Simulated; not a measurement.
# Dielectric response of AlP (110) films, part 7 of 7

Wanted: ε of zincblende AlP (110) by finite fields on slabs, and the band edges against the vacuum where run.

Plane-wave DFT, PBE, built-in PAW (the session's first sound run).

So far, gap on the k-mesh (eV): step 2 (relaxing the film, 10 atoms, units 5) 0.987; step 36 (relaxation, 32 atoms, units 16) 1.17; step 38 (the relaxed film, single point, 32 atoms, units 16) 1.17; step 39 (single point, 32 atoms, units 16, field 0.05 V/Å) 1.06; step 40 (single point, 32 atoms, units 16, field -0.05 V/Å) 1.06.

## 44. The bulk crystal

This step: plane-wave DFT, PBE, built-in PAW.

System of this step: zincblende AlP. It takes space group F-43m (No. 216, cubic). The conventional cell has a = 5.460 Å, b = 5.460 Å, c = 5.460 Å, α = 90.00°, β = 90.00°, γ = 90.00°. Nearest to Al lie 4 P at 2.36 Å. Nearest to P lie 4 Al at 2.36 Å. Farther neighbours are not listed.

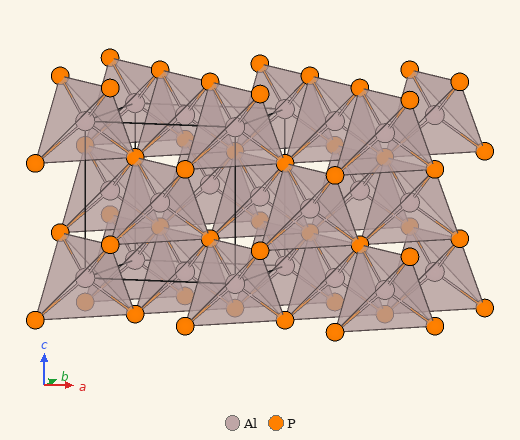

The cell of this step (aluminium light grey, phosphorus orange). 2×1×1 conventional cells are drawn. Some periodic images of atoms are drawn too.

Band edges are better read in the bulk than in a thin slab, where confinement and surface states shift them. The bulk run gives them against its mean potential.

input.yaml reads:

```yaml
crystal:
  lattice:
    - [0.0, 2.73, 2.73]
    - [2.73, 0.0, 2.73]
    - [2.73, 2.73, 0.0]
  atoms:
    - { symbol: Al, position: [0.0, 0.0, 0.0] }
    - { symbol: P, position: [0.25, 0.25, 0.25] }
kpoints:
  mp_grid: { grid: [10, 10, 10] }
  band_path: { path: [VBM, CBM], npoints: 1 }
hamiltonian:
  xc: pbe
scf:
  occupations: { method: fixed }
  convergence: { dr2_threshold: 1.0e-09 }
output:
  eigenvalues: true
checkpoint:
  write: bulk.run
  compress: false
  write_wavefunctions: false
```

The run is started by

```sh
dft run input.yaml --threads 8 --pin off --max-ram 16384MiB --backend cpu --events-out ev --progress --plain --runs-dir out
```

Numbers of over 12 decimals in the logs are rounded to 6 here.

Output:

```text
[...]
Crystal: 2 atoms, lattice volume = 40.693 Å³
Basis set: ecut = 420 eV, 821 PW (Γ)
Bands: 8, of which v1, the nominal top of the filled ones, is band 4 counted from 1 (3 counted from 0)
Symmetry: 24 space group operations
[...]
k-points: 47 of 1000 (time reversal used)
[...]
SCF iter   1: F=—  HF=-1294.436837 eV  |F-HF|=—  |Δ(HF+E_count)|=         —  Δρ=1.26e-3  dr2=1.06e-3  ethr=1.77e-3  ⟨swp⟩=5.3  Hψ=2751  notcnv=0  defer=85
[...]
SCF iter   7: F=-1294.436640 eV  HF=-1294.436640 eV  |F-HF|=2.36e-11  |Δ(HF+E_count)|=  4.23e-10  Δρ=2.61e-7  dr2=3.79e-11  ethr=1.25e-11  ⟨swp⟩=6.0  Hψ=2147  notcnv=0
SCF 1 converged in 7 iterations: F = -1294.436640 eV  dr2 = 3.79e-11
[...]
SCF converged after 7 iterations
Free energy (F): -1294.436640 eV
[...]
Internal energy: -1294.436640 eV  (E = F + TS)
E sigma→0 (E₀):  -1294.436640 eV
Fermi energy:    5.044102 eV
[...]
--- Band table (eV; the first three rows and the last of 47) ---
[...]
```

Wall time 0.93 s (8 threads of Arm Neoverse V1, shared host); peak memory 0.32 GiB.

Numbers from this step:

| Item | Value |
| --- | --- |
| gap on the k-mesh | 1.582 eV |
| gap along the path | 1.582 eV |
| smallest direct gap along the path | 3.308 eV |
| gap, the smaller of path and mesh | 1.582 eV |

The gap is 1.58 eV.

## 45. Band edges against the vacuum, levels PBE

This step: plane-wave DFT, PBE, built-in PAW; band edges against the vacuum, bulk levels by PBE.

System of this step: AlP (110), 16 units. The cell holds 32 atoms: 16 Al and 16 P. Its edges and angles: a = 3.861 Å, b = 5.460 Å, c = 46.956 Å, α = 90.0°, β = 90.0°, γ = 90.0°. It derives from AlP (zincblende AlP). Vacuum lies along c.

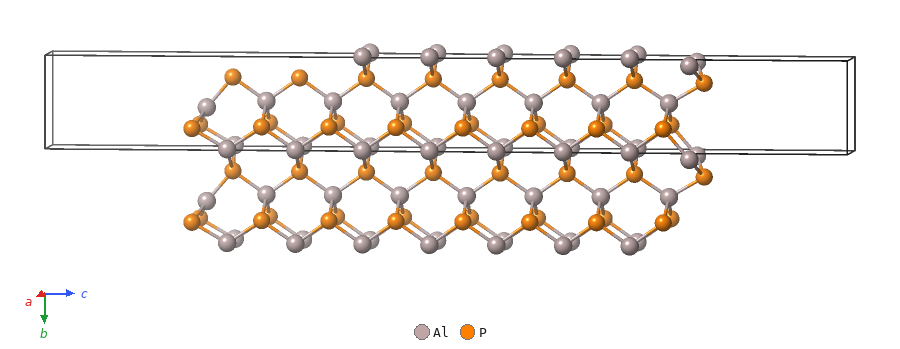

The cell of this step (aluminium light grey, phosphorus orange). 1×2×1 cells are drawn. Some periodic images of atoms are drawn too.

The averaged potential in the middle of the thickest slab ties the bulk's levels to the vacuum level.

align.yaml reads:

```yaml
surface:
  bulk: { run: bulk.run }
  slab: { run: end16.run, axis: 3 }
  face: plus
  period: 1.9304
```

The run is started by

```sh
dft align-bands align.yaml -- --threads 8 --pin off
```

Output:

```text
plus face
ionisation energy 5.575 eV
electron affinity 3.993 eV
  bulk: levels by pbe on the potential of pbe; from 22.51 to 24.44 Å its average varies by 0.0851 eV and climbs by -0.0000; the bulk's density to 1.43 % (its layers are strained against the bulk's: take a thicker slab or side, or run the bulk at their strain)
  vacuum: slopes by 0.0000 eV/Å; line-up 8.4317 eV
  the slab's own level stands -0.060 eV from the bulk's
  of the slab's run: its band edges are its mesh's, and a band can turn off it. A run with kpoints.band_path: { path: [VBM, CBM], npoints: 1 } finds the zone's; the potential's macroscopic average varies by 0.0851 eV from 22.513 to 24.443 Å, more than 0.03 eV: the crystal is too thin there to have an interior, or the window reaches out of it, or the period is not the layers'
```

Run time: 0.06 s. Hardware: 8 threads.

Numbers from this step:

| Property | Result |
| --- | --- |
| ionisation energy | 5.575 eV |
| electron affinity | 3.993 eV |
| slab level shift | -0.05992 eV |

Check by hand: ionisation energy less affinity, 5.57 − (3.99) = 1.58 eV, is the bulk gap at this level.

The program warns that the averaged potential varies by 0.09 eV in the slab's middle, which these edges carry as an error.

## 46. The bulk with HSE06, k-mesh 6×6×6

This step: plane-wave DFT, HSE06, built-in PAW.

System of this step: zincblende AlP. Symmetry: F-43m, No. 216, cubic system. Conventional cell: a = 5.460 Å, b = 5.460 Å, c = 5.460 Å, α = 90.00°, β = 90.00°, γ = 90.00°. Nearest to Al lie 4 P at 2.36 Å. Nearest to P lie 4 Al at 2.36 Å. Farther neighbours are not listed.

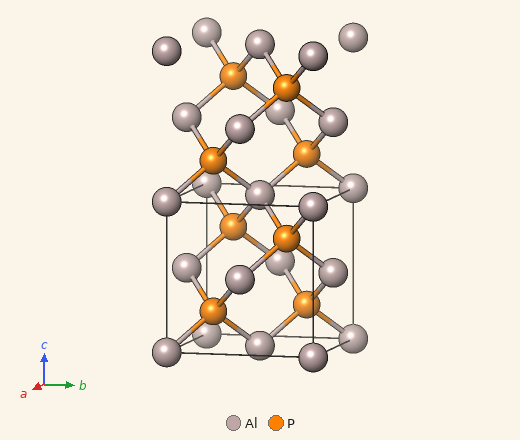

The cell of this step (aluminium light grey, phosphorus orange). Bonds to atoms that aren't drawn are left out. 1×1×2 conventional cells are drawn. Some periodic images of atoms are drawn too.

A hybrid functional removes part of the gap error, and is affordable in the small bulk cell.

input.yaml, the sections that differ from step 44:

```yaml
kpoints:
  mp_grid: { grid: [6, 6, 6] }
hamiltonian:
  xc: hse06
scf:
  occupations: { method: fixed }
  convergence: { dr2_threshold: 1.0e-08 }
checkpoint:
  write: bulk-hse.run
  compress: false
  write_wavefunctions: false
# crystal, output: as in step 44
```

The run is started by

```sh
dft run input.yaml --threads 8 --pin off --max-ram 16384MiB --backend cpu --events-out ev --progress --plain --runs-dir out
```

Output:

```text
[...]
davidson cushion auto → on  (no smearing: the cushion is to keep the highest requested band from converging to the state above it; pin scf.eigensolver.cushion to override)
Crystal: 2 atoms, lattice volume = 40.693 Å³
Basis set: ecut = 420 eV, 821 PW (Γ)
Bands: 8, of which v1, the nominal top of the filled ones, is band 4 counted from 1 (3 counted from 0)
Symmetry: 24 space group operations
[...]
k-points: 16 of 216 (time reversal used)
[...]
SCF iter   1: F=—  HF=-1294.421389 eV  |F-HF|=—  |Δ(HF+E_count)|=         —  Δρ=1.19e-3  dr2=9.97e-4  ethr=1.77e-3  ⟨swp⟩=7.4  Hψ=741  notcnv=0
[...]
SCF iter   2: F=-1294.421411 eV  HF=-1294.421366 eV  |F-HF|=4.49e-5  |Δ(HF+E_count)|=   2.27e-5  Δρ=3.28e-4  dr2=3.56e-5  ethr=4.46e-7  ⟨swp⟩=2.9  Hψ=803  notcnv=0
SCF 1 stopped early in 2 iterations: F = -1294.421411 eV  dr2 = 3.56e-5
[...]
Exchange kernel: α = 0.2500, screened, ω = 0.2079 Å⁻¹, Wigner–Seitz truncation, v(0) = 1046.4395 eV·Å³, q-mesh 6×6×6, nearest image of the exchange supercell L = 23.16 Å, pair-density grid 15×15×15, without the augmentation charges, whose exchange is taken in its separable form by FFT convolution over the k-point mesh (sized by the pseudopotential files, 24×24×24 at the most), smooth part of the exact exchange by density-matrix convolution
Frozen-core exchange: fock
SCF iter   1: F=—  HF=-1295.438616 eV  |F-HF|=—  |Δ(HF+E_count)|=         —  Δρ=2.35e-3  dr2=2.06e-3  ethr=4.45e-6  ⟨swp⟩=6.3  Hψ=705  notcnv=0
[...]
SCF iter   5: F=-1295.439420 eV  HF=-1295.439421 eV  |F-HF|=6.26e-7  |Δ(HF+E_count)|=   2.81e-5  Δρ=6.05e-5  dr2=1.45e-6  ethr=1.22e-8  ⟨swp⟩=4.1  Hψ=507  notcnv=0
SCF 2 stopped early in 5 iterations: F = -1295.439420 eV  dr2 = 1.45e-6
[...]
hybrid outer 1: dexx = +2.283e-3 eV, tail = 3.91e-6 eV
[...]
Frozen-core exchange: fock
SCF iter   1: F=—  HF=-1295.439433 eV  |F-HF|=—  |Δ(HF+E_count)|=         —  Δρ=1.16e-5  dr2=5.01e-8  ethr=2.44e-7  ⟨swp⟩=2.1  Hψ=322  notcnv=0
[...]
SCF iter   2: F=-1295.439433 eV  HF=-1295.439433 eV  |F-HF|=1.09e-10  |Δ(HF+E_count)|=   8.47e-9  Δρ=3.50e-6  dr2=4.47e-9  ethr=2.66e-11  ⟨swp⟩=2.1  Hψ=818  notcnv=0
SCF 3 converged in 2 iterations: F = -1295.439433 eV  dr2 = 4.47e-9
hybrid outer 2: dexx = +2.198e-8 eV, tail = 9.48e-9 eV, Δε = 1.53e-3 eV (about 1.36e-4 eV left of the loop's levels)
hybrid SCF converged: 2 outer / 7 inner (+2 warm-up), last move |dexx| = 2.20e-8 eV, tail = 9.48e-9 eV
[...]
Free energy (F): -1295.439433 eV
Frozen-core exchange: fock
[...]
Internal energy: -1295.439433 eV  (E = F + TS)
E sigma→0 (E₀):  -1295.439433 eV
Fermi energy:    4.572758 eV
[...]
--- Band table (eV; the first three rows and the last of 16) ---
[...]
```

Run time: 2.3 s. Hardware: 8 threads; peak memory 0.99 GiB; 14 s of CPU time.

This step gave:

* gap on the k-mesh: 2.266 eV

The gap is 2.27 eV.

## 47. Band edges against the vacuum, levels HSE06

This step: plane-wave DFT, PBE, built-in PAW; band edges against the vacuum, bulk levels by HSE06.

System of this step: AlP (110), 16 units. The cell holds 32 atoms: 16 Al and 16 P. Cell: a = 3.861 Å, b = 5.460 Å, c = 46.956 Å, α = 90.0°, β = 90.0°, γ = 90.0°. It derives from AlP (zincblende AlP). Vacuum lies along c.

The same line-up with the hybrid's levels.

align.yaml reads:

```yaml
surface:
  bulk: { run: bulk.run, levels_from: { run: bulk-hse.run } }
  slab: { run: end16.run, axis: 3 }
  face: plus
  period: 1.9304
```

The run is started by

```sh
dft align-bands align.yaml -- --threads 8 --pin off
```

Output:

```text
plus face
ionisation energy 6.046 eV
electron affinity 3.780 eV
  bulk: levels by hse06 on the potential of pbe; from 22.51 to 24.44 Å its average varies by 0.0851 eV and climbs by -0.0000; the bulk's density to 1.43 % (its layers are strained against the bulk's: take a thicker slab or side, or run the bulk at their strain)
  vacuum: slopes by 0.0000 eV/Å; line-up 8.4317 eV
  of the bulk's run: of the levels' run: its band edges are its mesh's, and a band can turn off it. A run with kpoints.band_path: { path: [VBM, CBM], npoints: 1 } finds the zone's; its band edges are of a coarser mesh than the slab's or the interface's, whose density can shift them: a run under levels_from is taken as it is
[...]
```

Run time: 0.08 s. Hardware: 8 threads.

This step gave:

```yaml
ionisation_energy: 6.046 eV
electron_affinity: 3.780 eV
```

Check by hand: ionisation energy less affinity, 6.05 − (3.78) = 2.27 eV, is the bulk gap at this level.

The program warns that the averaged potential varies by 0.09 eV in the slab's middle, which these edges carry as an error.

## 48. A changed input

This step: plane-wave DFT, PBE, built-in PAW.

System of this step: AlP (110), 5 units. The cell holds 10 atoms: 5 Al and 5 P. Cell: a = 3.861 Å, b = 5.460 Å, c = 25.722 Å, α = 90.0°, β = 90.0°, γ = 90.0°. It derives from AlP (zincblende AlP). Vacuum lies along c.

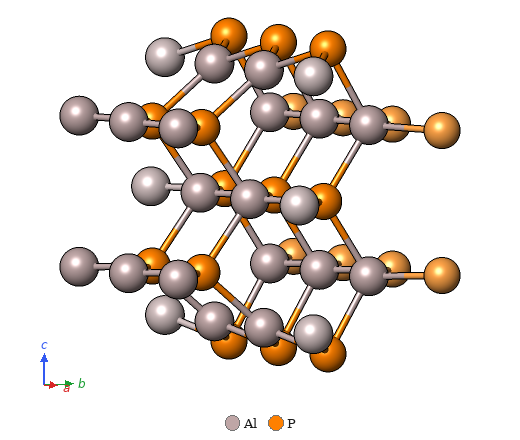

The cell of this step (aluminium light grey, phosphorus orange). 2×1×1 cells are drawn. Some periodic images of atoms are drawn too.

A run with a changed input: it repeats the earlier run at 0.05 V/Å, 5 units with scf.mixing.algorithm to anderson, scf.mixing.beta to 0.3, scf.mixing.ndim to 2 and scf.algorithm to density_mixing.

input.yaml reads:

```yaml
crystal:
  lattice:
    - [3.86080303, 0.0, 0.0]
    - [0.0, 5.46, 0.0]
    - [0.0, 0.0, 25.7216060506]
  atoms:
    - { symbol: Al, position: [0.5, 0.553671804, 0.3651336726] }
    - { symbol: P, position: [0.0, 0.7595396439, 0.3404753004] }
    - { symbol: Al, position: [0.0, -0.025341901, 0.4209135768] }
    - { symbol: P, position: [0.5, 0.2282227903, 0.4241783916] }
    - { symbol: Al, position: [0.5, 0.4804843278, 0.5000000055] }
    - { symbol: P, position: [0.0, 0.7373306065, 0.4999999843] }
    - { symbol: Al, position: [0.0, -0.025341831, 0.5790864397] }
    - { symbol: P, position: [0.5, 0.22822286, 0.5758215853] }
    - { symbol: Al, position: [0.5, 0.5536719062, 0.6348663429] }
    - { symbol: P, position: [0.0, 0.7595397933, 0.659524701] }
kpoints:
  mp_grid: { grid: [8, 6, 1] }
hamiltonian:
  xc: pbe
scf:
  occupations: { method: fixed }
  convergence: { dr2_threshold: 1.0e-10 }
  mixing: { algorithm: anderson, beta: 0.3, ndim: 2 }
  algorithm: density_mixing
efield:
  axis: 3
  dipole_correction: true
  ramp_position: 0.97
  ramp_width: 0.06
  amplitude: 0.05
output:
  write_potential: true
  write_density: true
  volumetric_format: npy
```

The run is started by

```sh
dft run input.yaml --threads 8 --pin off --max-ram 16384MiB --backend cpu --events-out ev --progress --plain --runs-dir out
```

Output:

```text
[...]
Crystal: 10 atoms, lattice volume = 542.211 Å³
Basis set: ecut = 420 eV, 10639 PW (Γ)
Bands: 30, of which v1, the nominal top of the filled ones, is band 20 counted from 1 (19 counted from 0)
Symmetry: 2 space group operations
k-points: 20 of 48 (time reversal used)
[...]
SCF iter   1: F=—  HF=-6472.244707 eV  |F-HF|=—  |Δ(HF+E_count)|=         —  Δρ=2.98e-2  dr2=8.19e0  ethr=3.10e-3  p=0.059 e·Å  D=1.97e-2 V/Å  ΔV_dip=-0.51 eV  dr2_dipole=2.39e-4  V_vac-E_F(+/−)=8.10/7.43 eV  ⟨swp⟩=6.8  Hψ=3107  notcnv=0  defer=153
[...]
SCF iter  19: F=-6469.825617 eV  HF=-6469.825617 eV  |F-HF|=4.18e-11  |Δ(HF+E_count)|=  3.41e-10  Δρ=8.68e-8  dr2=5.60e-11  ethr=1.00e-12  p=0.055 e·Å  D=1.83e-2 V/Å  ΔV_dip=-0.47 eV  dr2_dipole=4.69e-16  V_vac-E_F(+/−)=5.99/5.28 eV  ⟨swp⟩=15.7  Hψ=4280  notcnv=0
SCF 1 converged in 19 iterations: F = -6469.825617 eV  dr2 = 5.60e-11
[...]
SCF converged after 19 iterations
[...]
Free energy (F): -6469.825617 eV
[...]
Internal energy: -6469.825617 eV  (E = F + TS)
E sigma→0 (E₀):  -6469.825617 eV
Fermi energy:    -1.615480 eV
Dipole field:    D = 0.018275 V/Å  (p = 0.054761 e·Å, saw-weighted, corrected)
Work function:   not extracted (applied field tilts the vacuum); planar V_es + V_field profile in the machine report
[...]
--- Band table (eV; the first three rows and the last of 20) ---
  k-point 0: bands = [... 16 lower, -2.0088, -1.8930, -1.8857, -1.6155, 0.1674, 0.8687, 0.8811, 1.5262, ... 6 higher]
  k-point 1: bands = [... 16 lower, -2.1291, -1.9740, -1.8517, -1.7991, 0.3059, 0.9854, 1.1244, 1.5885, ... 6 higher]
  k-point 2: bands = [... 16 lower, -2.2138, -2.1857, -2.1420, -1.8396, 0.6553, 1.1513, 1.3004, 1.5107, ... 6 higher]
  k-point 19: bands = [... 16 lower, -2.9332, -2.6908, -2.0377, -1.8870, 0.3822, 1.0720, 1.7763, 2.1187, ... 6 higher]
```

Elapsed: 8.1 s, on 8 threads; peak memory 1.2 GiB.

This step gave:

```yaml
gap_on_the_k_mesh: 0.9868 eV
dipole_along_the_normal: 0.05476 e·Å
```

```
                     quantity  this run  earlier run  difference
dipole along the normal (e·Å)   0.05476      0.05476     -5.9e-7
       gap on the k-mesh (eV)    0.9868       0.9868      4.5e-8
```

Nothing in the table moves by 0.01 in its unit (for the dipole 0.5 % and 5e-5 e·Å). The run took 19 SCF cycles against 13.

## 49. The same run with other settings

Another changed input: it repeats the earlier run at 0.05 V/Å, 5 units with basis.ecutwfc to 400 eV and kpoints.mp_grid.shift to [0.5, 0.5, 0.0].

Changes to input.yaml since step 48:

```diff
@@ -17,3 +17,3 @@
 kpoints:
-  mp_grid: { grid: [8, 6, 1] }
+  mp_grid: { grid: [8, 6, 1], shift: [0.5, 0.5, 0.0] }
 hamiltonian:
@@ -23,4 +23,2 @@
   convergence: { dr2_threshold: 1.0e-10 }
-  mixing: { algorithm: anderson, beta: 0.3, ndim: 2 }
-  algorithm: density_mixing
 efield:
@@ -35 +33,3 @@
   volumetric_format: npy
+basis:
+  ecutwfc: "400 eV"
```

Output:

```text
Warning: basis.ecutwfc = 400 eV is below the records' recommended 420 eV, and the density's cutoff is lower with it unless basis.ecutrho_ratio is high enough to keep the records' density cutoff: compare with a run at a higher cutoff
[...]
Crystal: 10 atoms, lattice volume = 542.211 Å³
Basis set: ecut = 400 eV, 9843 PW (Γ)
Bands: 30, of which v1, the nominal top of the filled ones, is band 20 counted from 1 (19 counted from 0)
Symmetry: 2 space group operations
k-points: 12 of 48 (time reversal used)
[...]
SCF iter   1: F=—  HF=-6472.242633 eV  |F-HF|=—  |Δ(HF+E_count)|=         —  Δρ=2.98e-2  dr2=8.19e0  ethr=3.10e-3  p=0.059 e·Å  D=1.97e-2 V/Å  ΔV_dip=-0.51 eV  dr2_dipole=2.42e-4  V_vac-E_F(+/−)=8.14/7.47 eV  ⟨swp⟩=6.7  Hψ=1853  notcnv=0  defer=95
[...]
SCF iter  13: F=-6469.823135 eV  HF=-6469.823135 eV  |F-HF|=3.91e-11  |Δ(HF+E_count)|=  8.53e-10  Δρ=6.48e-8  dr2=3.49e-11  ethr=1.00e-12  p=0.055 e·Å  D=1.83e-2 V/Å  ΔV_dip=-0.47 eV  dr2_dipole=5.90e-14  V_vac-E_F(+/−)=6.15/5.44 eV  ⟨swp⟩=17.8  Hψ=2536  notcnv=0
SCF 1 converged in 13 iterations: F = -6469.823135 eV  dr2 = 3.49e-11
[...]
SCF converged after 13 iterations
[...]
Free energy (F): -6469.823135 eV
[...]
Internal energy: -6469.823135 eV  (E = F + TS)
E sigma→0 (E₀):  -6469.823135 eV
Fermi energy:    -1.775027 eV
Dipole field:    D = 0.018276 V/Å  (p = 0.054762 e·Å, saw-weighted, corrected)
Work function:   not extracted (applied field tilts the vacuum); planar V_es + V_field profile in the machine report
[...]
--- Band table (eV; the first three rows and the last of 12) ---
  k-point 0: bands = [... 16 lower, -2.0770, -2.0675, -1.9412, -1.7750, 0.3624, 1.0731, 1.1080, 1.7046, ... 6 higher]
  k-point 1: bands = [... 16 lower, -2.3466, -2.2531, -1.9623, -1.7944, 0.6014, 1.2641, 1.3662, 1.6081, ... 6 higher]
  k-point 2: bands = [... 16 lower, -2.4867, -2.4218, -2.0411, -1.9083, 0.9496, 1.1935, 1.5200, 1.8306, ... 6 higher]
  k-point 11: bands = [... 16 lower, -2.7793, -2.6090, -2.1101, -1.8990, 0.4480, 0.9144, 1.6969, 2.0139, ... 6 higher]
```

The job ended after 4.5 s (8 threads; peak memory 0.98 GiB; 34 s of CPU time).

This step gave:

- gap on the k-mesh: 1.334 eV

```
                     quantity  this run  earlier run  difference
dipole along the normal (e·Å)   0.05476      0.05476      7.5e-7
       gap on the k-mesh (eV)     1.334       0.9868        0.35
```

What moves beyond 0.01 in its unit (for the dipole 0.5 % and 5e-5 e·Å): gap on the k-mesh (+0.347 eV).

## 50. Summary of results

```
electronic ε from the thickness series : 8.16
static ε from the thickness series     : 10.3
local electronic ε, middle of 16 units : 8.17
ionisation energy, levels by PBE       : 5.57 eV
electron affinity, levels by PBE       : 3.99 eV
ionisation energy, levels by HSE06     : 6.05 eV
electron affinity, levels by HSE06     : 3.78 eV
```

What this shows: The films give an electronic ε of 8.16 and a static ε of 10.3. The slope of the series and the field inside the thickest film give 8.16 and 8.17, in agreement. Ions raise ε from 8.16 to 10.3. HSE06 levels deepen the valence edge by 0.47 eV on the same PBE surface dipole. The alignment warns that the averaged potential still varies by 0.09 eV in the slab's middle, which the band edges carry as an error. The in-plane lattice constants are held at typed bulk values. Semilocal functionals tend to overestimate the electronic ε a little.

[Logs are printed without paths, hosts, clocks, repeated set-up lines and the standing remarks that a program may print on its own settings, such as how far it seeks lower states.]

[Hosts, paths, dates, database ids (printed as entryN), source tags and the programs' standing remarks are cut or masked in the printed files.]

[Maps of the electrostatic potential energy from the program leave out the sawtooth potential of an applied field or a dipole correction, so their vacuum need not be flat; planar profiles and work functions include it.]
